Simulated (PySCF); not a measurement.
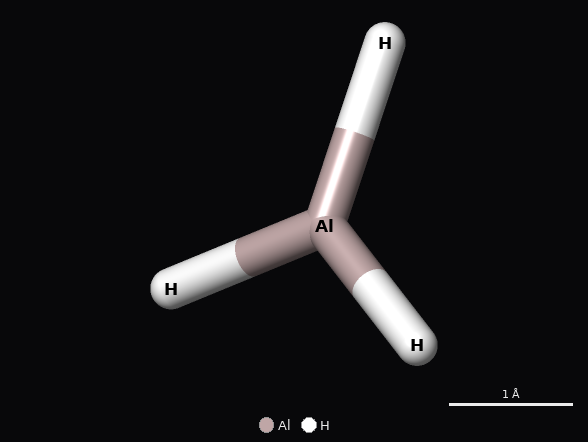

Stick drawing of a structure.

The geometry was computed by an optimisation with PBE0-D4/def2-TZVP. No frequency run is at hand to confirm it as a minimum.

Count the atoms of each element.

AlH3, 4 atoms: 1 aluminium and 3 hydrogen.

Count the bonded pairs by element.

3 Al–H. Sticks follow a distance rule.

How many atoms are distinct by symmetry?

2: 1 Al, 3 H.

Give the symmetry (Schoenflies symbol).

D3h.

Timing: a run of the PBE0-D4/def2-TZVP relaxation behind this (4 atoms in its input) took 6.6 s on 4 threads of Intel Xeon Platinum 8175M. The host was shared, so the time is rough.
